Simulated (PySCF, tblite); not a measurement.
**C₉H₇N₃: geometry, infrared bands and NMR shifts**

Aim: predict the infrared bands and NMR shifts of C₉H₇N₃ (`c1ccc(-c2ccnnn2)cc1`).

Programs: tblite 0.8.0 and PySCF 2.14.0, with density-fitted response routines of our own. Each step states its level of theory. These are calculated values for one molecule in the gas phase, unless marked as measured. Atoms are numbered from 0 throughout.

## 1. The molecule as given

19 atoms, charge 0, multiplicity 1; geometry from: force field or distance geometry start.

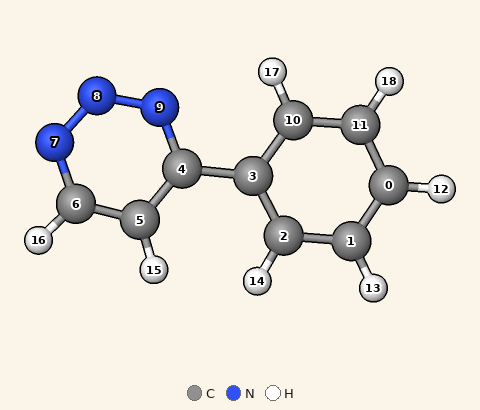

As it starts; carbon grey, nitrogen blue, hydrogen white, atoms numbered.

## 2. Geometry optimisation with GFN2-xTB

What the job is given:

```
{"job": {"kind": "relax", "xc": "GFN2-xTB", "basis": "xTB"}, "charge": 0, "multiplicity": 1}
C     -3.091800    -0.000800    -0.130400
C     -2.332700     1.081200    -0.563700
C     -0.921200     1.014100    -0.468400
C     -0.264900    -0.108100     0.027900
C      1.215300    -0.207600     0.142700
C      2.078900     0.785900    -0.253000
C      3.414600     0.515200    -0.083200
N      3.877300    -0.638400     0.433700
N      3.010900    -1.551300     0.779100
N      1.702100    -1.360600     0.649200
C     -1.084300    -1.188300     0.455700
C     -2.481000    -1.134600     0.378600
H     -4.189400     0.048600    -0.183000
H     -2.806300     1.965700    -0.953900
H     -0.384900     1.897000    -0.816700
H      1.771100     1.734100    -0.652300
H      4.182400     1.231700    -0.348700
H     -0.633800    -2.099700     0.860900
H     -3.072100    -1.974900     0.717800
```

On the command line:

```bash
$ OMP_NUM_THREADS=1 python probes_run.py task.json out
```

This one command runs all jobs of the session in turn.

What it wrote:

```text
step      E/eV     max force
  0    -857.72533    1.881
  1    -857.85568    0.733
  2    -857.87630    0.439
  3    -857.88952    0.256
  4    -857.89975    0.214
  5    -857.90425    0.187
  6    -857.90968    0.196
  7    -857.91446    0.228
  8    -857.91801    0.167
  9    -857.91975    0.079
 10    -857.92060    0.075
 11    -857.92103    0.049
 12    -857.92127    0.045
 13    -857.92144    0.032
 14    -857.92158    0.025
 15    -857.92168    0.023
 16    -857.92177    0.023
 17    -857.92185    0.022
 18    -857.92191    0.017
 19    -857.92196    0.018
 20    -857.92200    0.025
 21    -857.92205    0.028
 22    -857.92211    0.024
 23    -857.92216    0.022
 24    -857.92220    0.024
 25    -857.92224    0.021
 26    -857.92228    0.015
 27    -857.92231    0.015
 28    -857.92234    0.013
 29    -857.92236    0.014
 30    -857.92238    0.015
 31    -857.92240    0.010
 32    -857.92242    0.007
```

Along the way:

| step | energy from step 0 (eV) | largest force (eV/Å) |
| --- | --- | --- |
| 0 | 0.0000 | 1.8806 |
| 1 | -0.1304 | 0.7333 |
| 2 | -0.1510 | 0.4389 |
| 3 | -0.1642 | 0.2555 |
| 4 | -0.1744 | 0.2140 |
| 5 | -0.1789 | 0.1868 |
| 6 | -0.1843 | 0.1958 |
| 7 | -0.1891 | 0.2278 |
| 8 | -0.1927 | 0.1665 |
| 9 | -0.1944 | 0.0795 |
| 10 | -0.1953 | 0.0749 |
| 11 | -0.1957 | 0.0494 |
| 12 | -0.1959 | 0.0455 |
| 13 | -0.1961 | 0.0325 |
| 14 | -0.1962 | 0.0249 |
| 15 | -0.1964 | 0.0234 |
| 16 | -0.1964 | 0.0235 |
| 17 | -0.1965 | 0.0222 |
| 18 | -0.1966 | 0.0170 |
| 19 | -0.1966 | 0.0185 |
| 20 | -0.1967 | 0.0250 |
| 21 | -0.1967 | 0.0276 |
| 22 | -0.1968 | 0.0243 |
| 23 | -0.1968 | 0.0225 |
| 24 | -0.1969 | 0.0239 |
| 25 | -0.1969 | 0.0211 |
| 26 | -0.1970 | 0.0149 |
| 27 | -0.1970 | 0.0150 |
| 28 | -0.1970 | 0.0132 |
| 29 | -0.1970 | 0.0143 |
| 30 | -0.1970 | 0.0153 |
| 31 | -0.1971 | 0.0103 |
| 32 | -0.1971 | 0.0075 |

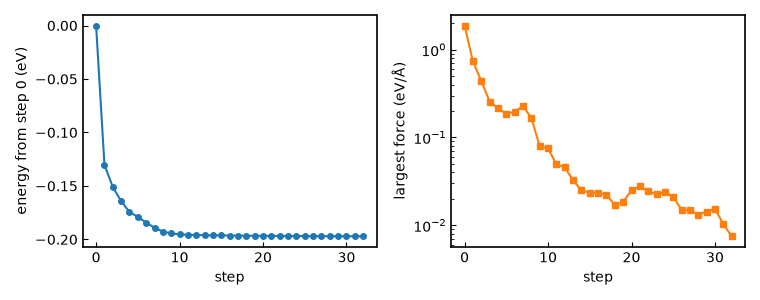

Energy and largest force along the relaxation.

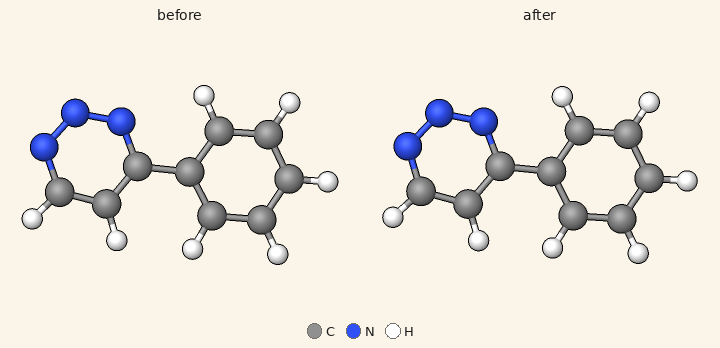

The geometry before (left) and after (right).

Distances of close pairs at the start and the end, largest changes first:

| bond | before (Å) | after (Å) | change (Å) |
| --- | --- | --- | --- |
| N8–N9 | 1.329 | 1.282 | -0.047 |
| C1–C2 | 1.416 | 1.382 | -0.034 |
| C4–C5 | 1.375 | 1.400 | +0.026 |
| C3–C10 | 1.422 | 1.397 | -0.025 |
| C3–C4 | 1.488 | 1.464 | -0.024 |
| C0–H12 | 1.100 | 1.080 | -0.020 |
| C10–C11 | 1.400 | 1.381 | -0.019 |
| C6–N7 | 1.346 | 1.327 | -0.019 |

The final coordinates are the input of the step that follows.

## 3. Infrared spectrum with GFN2-xTB

What the job is given:

```
{"job": {"kind": "ir", "xc": "GFN2-xTB", "basis": "xTB"}, "charge": 0, "multiplicity": 1}
C     -3.066801    -0.005570    -0.124069
C     -2.305761     1.070860    -0.549887
C     -0.926700     1.024464    -0.474421
C     -0.287860    -0.107043     0.033246
C      1.169406    -0.203284     0.133645
C      2.064973     0.800795    -0.253652
C      3.405935     0.507431    -0.074666
N      3.802280    -0.653492     0.432693
N      2.921633    -1.536307     0.769805
N      1.660817    -1.346041     0.636883
C     -1.064067    -1.187276     0.460381
C     -2.441320    -1.134626     0.381105
H     -4.144084     0.036978    -0.185478
H     -2.790433     1.952192    -0.943218
H     -0.356661     1.875896    -0.813968
H      1.747978     1.745204    -0.665080
H      4.192606     1.202430    -0.335898
H     -0.560791    -2.057580     0.851365
H     -3.030952    -1.975780     0.713754
```

What it wrote:

```text
mode    cm-1     km/mol
  1     -38.1      4.90
  2      72.9      0.18
  3     158.5      2.88
  4     162.1      0.04
  5     244.2      0.98
  6     324.1      0.07
  7     361.3      0.01
  8     377.6      0.08
  9     407.7      1.30
 10     534.5      3.25
 11     586.7      0.03
 12     606.3      6.87
 13     655.2      2.49
 14     658.0      6.15
 15     742.9     32.08
 16     774.7      4.53
 17     776.7      0.01
 18     814.3      1.05
 19     868.8      0.17
 20     906.5      0.09
 21     922.0      0.18
 22     930.2      0.13
 23     935.8      0.02
 24     973.1      0.34
 25    1045.0     18.89
 26    1077.6     10.62
 27    1079.9      3.25
 28    1086.0      3.61
 29    1105.9      5.09
 30    1132.7      4.37
 31    1162.6     10.08
 32    1180.5      0.44
 33    1202.8      6.51
 34    1275.0      5.63
 35    1286.0     31.29
 36    1314.2      8.84
 37    1335.2      1.40
 38    1365.6     10.22
 39    1428.8      0.60
 40    1462.1      5.66
 41    1492.8      0.98
 42    1504.4    294.59
 43    1580.2      0.25
 44    1594.6      6.07
 45    3057.9     32.47
 46    3078.8      2.37
 47    3083.7     14.78
 48    3089.1     10.57
 49    3093.8     60.85
 50    3097.8     57.33
 51    3111.5      7.48
```

The strongest bands and the atoms that carry them (share of the mass-weighted mode):

| cm⁻¹ | km/mol | atoms |
| --- | --- | --- |
| 743 | 32.1 | H12 14 %, H13 13 %, H18 11 % |
| 1045 | 18.9 | N9 30 %, N7 23 %, C5 16 % |
| 1286 | 31.3 | C3 17 %, C4 16 %, H14 12 %, H15 11 % |
| 1504 | 294.6 | C5 42 %, C6 18 %, C4 17 % |
| 3058 | 32.5 | H16 91 % |
| 3084 | 14.8 | H18 36 %, H14 22 %, H12 21 % |
| 3094 | 60.9 | H15 37 %, H12 20 %, H18 17 %, H14 15 % |
| 3098 | 57.3 | H14 26 %, H13 24 %, H12 23 % |

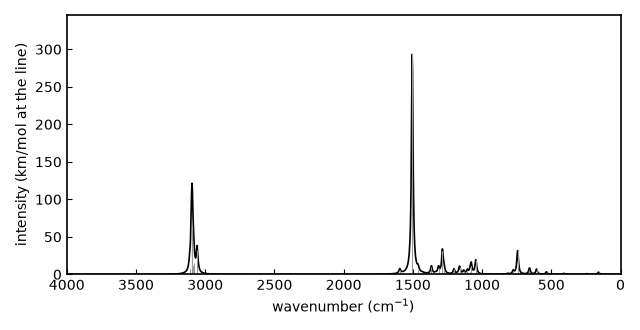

The infrared spectrum from these modes, unscaled. Lines are broadened to a width of 14 cm⁻¹ (Lorentzian).

## 4. NMR shieldings: PBE0/pcSseg-1

Settings changed since step 3:

```diff
@@ -1,2 +1,2 @@
-{"job": {"kind": "ir", "xc": "GFN2-xTB", "basis": "xTB"}, "charge": 0, "multiplicity": 1}
+{"job": {"kind": "nmr", "xc": "PBE0", "basis": "pcSseg-1"}, "charge": 0, "multiplicity": 1}
 C     -3.066801    -0.005570    -0.124069
```

Level: GIAO PBE0/pcSseg-1 NMR shielding, non-relativistic, gas phase.

What it wrote:

```text
coarse grid: 17304 points
cycle   1  E = -510.5824688367  dE =  2.509e+00  |g| = 4.556e-01  |ddm| = 4.832e+00
cycle   2  E = -510.5831515048  dE = -6.827e-04  |g| = 4.508e-01  |ddm| = 1.244e+00
cycle   3  E = -510.6286837513  dE = -4.553e-02  |g| = 1.132e-01  |ddm| = 5.627e-01
cycle   4  E = -510.6311303428  dE = -2.447e-03  |g| = 5.042e-02  |ddm| = 1.469e-01
cycle   5  E = -510.6317573339  dE = -6.270e-04  |g| = 1.475e-02  |ddm| = 7.027e-02
cycle   6  E = -510.6318000496  dE = -4.272e-05  |g| = 7.473e-03  |ddm| = 1.956e-02
cycle   7  E = -510.6318118190  dE = -1.177e-05  |g| = 1.042e-03  |ddm| = 8.498e-03
cycle   8  E = -510.6318120621  dE = -2.431e-07  |g| = 3.387e-04  |ddm| = 1.526e-03
final grid: 171456 points
cycle   9  E = -510.6980643651  dE = -4.508e-05  |g| = 7.224e-03  |ddm| = 6.617e-02
cycle  10  E = -510.6980653627  dE = -9.976e-07  |g| = 7.135e-03  |ddm| = 2.100e-02
cycle  11  E = -510.6980777977  dE = -1.243e-05  |g| = 1.420e-03  |ddm| = 9.905e-03
cycle  12  E = -510.6980782906  dE = -4.929e-07  |g| = 4.113e-04  |ddm| = 1.882e-03
cycle  13  E = -510.6980783310  dE = -4.042e-08  |g| = 9.723e-05  |ddm| = 5.527e-04
cycle  14  E = -510.6980783331  dE = -2.108e-09  |g| = 3.010e-05  |ddm| = 1.244e-04
cycle  15  E = -510.6980783333  dE = -1.730e-10  |g| = 1.402e-05  |ddm| = 4.241e-05
converged SCF energy = -510.6980783333

GIAO shielding tensors (ppm)
atom      isotropic    diamagn.    paramagn.     s11        s22        s33       span
  0 C       47.683     254.221    -206.538    -64.367     30.408    177.010    241.377
  1 C       52.817     253.109    -200.292    -57.645     38.276    177.820    235.466
  2 C       56.428     251.635    -195.208    -52.967     40.331    181.919    234.885
  3 C       49.248     259.010    -209.762    -46.603     26.693    167.654    214.257
  4 C       29.795     247.615    -217.821    -92.151     20.828    160.707    252.857
  5 C       71.532     258.397    -186.865    -39.714     66.714    187.594    227.308
  6 C       32.848     248.859    -216.011   -100.410     44.045    154.909    255.319
  7 N     -166.168     325.292    -491.459   -524.903   -230.289    256.689    781.593
  8 N     -269.616     307.794    -577.410   -766.663   -245.770    203.587    970.250
  9 N     -157.403     325.507    -482.910   -511.447   -205.769    245.006    756.453
 10 C       51.352     246.459    -195.107    -54.793     21.445    187.404    242.198
 11 C       51.231     254.551    -203.320    -59.399     35.227    177.865    237.264
 12 H       23.812      28.863      -5.051     20.725     23.954     26.757      6.032
 13 H       23.876      29.920      -6.044     20.296     24.348     26.985      6.689
 14 H       23.367      34.285     -10.918     18.575     23.112     28.416      9.841
 15 H       23.962      34.383     -10.421     19.004     22.853     30.029     11.026
 16 H       22.486      27.290      -4.804     19.388     19.410     28.660      9.272
 17 H       21.536      32.729     -11.193     16.112     22.742     25.755      9.643
 18 H       23.702      29.540      -5.838     20.226     24.082     26.799      6.573
```

Wall time 65 s (1 thread of Arm Neoverse V1, shared host); peak memory 1.1 GiB.

Shifts follow as δ = σ(reference) − σ, with reference shieldings (ppm) from runs at the same level and on the same kind of geometry: 1H TMS 31.72, 13C TMS 186.9, 15N NH3 267.7. The references are single molecules in the gas phase, so shifts against H2O, NH3 or PH3 are not on the usual liquid scales. Atoms listed in one row are averaged.

| atoms | environment | σ (ppm) | δ (ppm) | δ scaled to CDCl3 |
| --- | --- | --- | --- | --- |
| C4 | substituted aromatic carbon next to a ring nitrogen | 29.8 | 157.1 | 151.4 |
| C6 | aromatic CH next to a ring nitrogen | 32.8 | 154.1 | 148.5 |
| C0 | aromatic CH | 47.7 | 139.2 | 134.0 |
| C3 | substituted aromatic carbon | 49.2 | 137.7 | 132.5 |
| C1, C11 | aromatic CH | 52.0 | 134.9 | 129.7 |
| C2, C10 | aromatic CH | 53.9 | 133.0 | 127.9 |
| C5 | aromatic CH | 71.5 | 115.4 | 110.7 |
| H14, H17 | hydrogen on an aromatic CH | 22.45 | 9.27 | 8.84 |
| H16 | hydrogen on an aromatic CH next to a ring nitrogen | 22.49 | 9.23 | 8.81 |
| H13, H18 | hydrogen on an aromatic CH | 23.79 | 7.93 | 7.58 |
| H12 | hydrogen on an aromatic CH | 23.81 | 7.90 | 7.56 |
| H15 | hydrogen on an aromatic CH | 23.96 | 7.76 | 7.42 |
| N8 | pyridine-type ring nitrogen | -269.6 | 537.3 | – |
| N7 | pyridine-type ring nitrogen | -166.2 | 433.9 | – |
| N9 | pyridine-type ring nitrogen | -157.4 | 425.1 | – |

The scaled column applies a straight-line fit of computed shieldings to shifts measured in CDCl3 (root-mean-square error 0.16 ppm for H, 1.9 ppm for C).

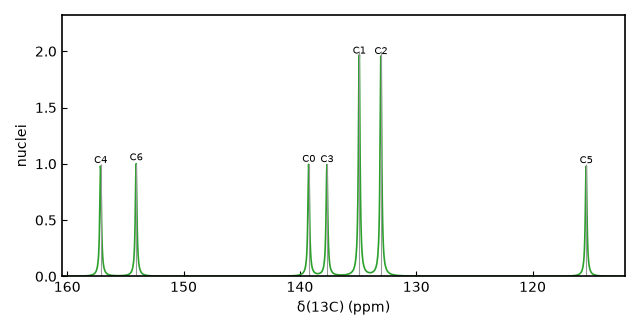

13C lines at the computed shifts, without couplings. Lines are broadened to a width of 0.17 ppm (Lorentzian).

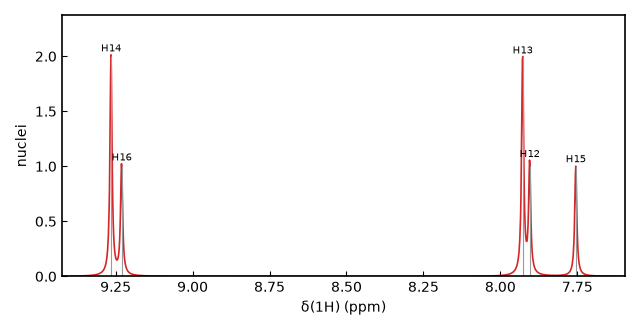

1H lines at the computed shifts, without couplings. Lines are broadened to a width of 0.01 ppm (Lorentzian).

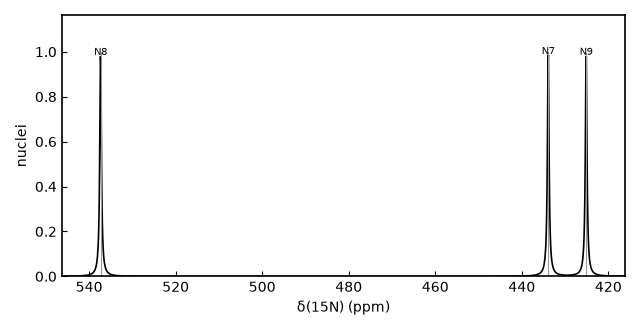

15N lines at the computed shifts, without couplings. Lines are broadened to a width of 0.45 ppm (Lorentzian).

The run also stored atomic charges by several schemes (e):

| atoms | Mulliken | IAO | Hirshfeld | ESP fit |
| --- | --- | --- | --- | --- |
| C0 | -0.05 | -0.14 | -0.04 | 0.03 |
| C1, C11 | -0.06 | -0.15 | -0.04 | -0.31 |
| C2, C10 | 0.02 | -0.14 | -0.04 | 0.38 |
| C3 | -0.35 | -0.02 | -0.01 | -1.14 |
| C4 | 0.37 | 0.14 | 0.07 | 1.57 |
| C5 | -0.18 | -0.18 | -0.04 | -1.10 |
| C6 | 0.22 | -0.01 | 0.03 | 0.77 |
| N7 | -0.26 | -0.18 | -0.11 | -0.52 |
| N8 | -0.01 | -0.01 | -0.04 | -0.01 |
| N9 | -0.35 | -0.18 | -0.08 | -0.49 |

ESP fit charges:

C0 0.03; C1 -0.30; C2 0.35; C3 -1.14; C4 1.57; C5 -1.10; C6 0.77; N7 -0.52; N8 -0.01; N9 -0.49; C10 0.41; C11 -0.31; H12 0.12; H13 0.15; H14 0.02; H15 0.33; H16 -0.02; H17 -0.01; H18 0.16

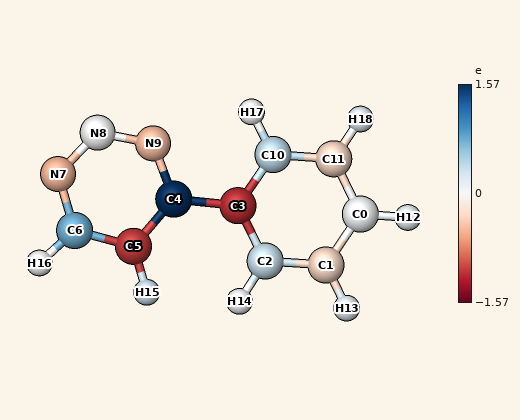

ESP fit charges, as colours on the atoms.

Mayer bond orders: C0–C1 1.43, C1–C2 1.46, C2–C3 1.40, C3–C4 1.01, C4–C5 1.28, C5–C6 1.41, C6–N7 1.42, N7–N8 1.36, N8–N9 1.40, C3–C10 1.43, C10–C11 1.43, C11–C0 1.42, N9–C4 1.37.

Ring of atoms C0, C1, C2, C3, C10, C11: NICS(0) -6.8, NICS(1) -10.2, NICS(1)zz -25.6 ppm.

Ring of atoms C4, C5, C6, N7, N8, N9: NICS(0) -2.2, NICS(1) -10.0, NICS(1)zz -23.3 ppm.

## 5. Results

| quantity | value |
| --- | --- |
| strongest single infrared mode (GFN2-xTB) | 1504 cm⁻¹, 295 km/mol |
| zero-point energy (GFN2-xTB) | 87.4 kcal/mol |
| 13C shifts against TMS (PBE0/pcSseg-1) | 157.1, 154.1, 139.2, 137.7, 134.9, 133.0, 115.4 ppm |
| 1H shifts against TMS (PBE0/pcSseg-1) | 9.27, 9.23, 7.93, 7.90, 7.76 ppm |
| 15N shifts against NH3 (PBE0/pcSseg-1) | 537.3, 433.9, 425.1 ppm |

What this shows: Relaxing lowered the energy by 0.197 eV in 32 steps; the bonded pair that moved most is N8–N9, from 1.329 to 1.282 Å. The lowest mode is imaginary (38i cm⁻¹), so the xTB geometry is not a minimum. The strongest single mode, at 1504 cm⁻¹, has its largest shares on C5, C6 and C4 (the list is cut at 3 atoms). GFN2-xTB is a fitted tight-binding method: band positions and strengths are rough. Its intensities can rank the bands wrongly. At PBE0/pcSseg-1: Shielding is most anisotropic at N8 (span 970 ppm, paramagnetic term -577 ppm). NICS(1)zz of -26 ppm above the planar ring from C0 marks a diatropic (aromatic) ring current. NICS(1)zz of -23 ppm above the planar ring from C4 marks a diatropic (aromatic) ring current.
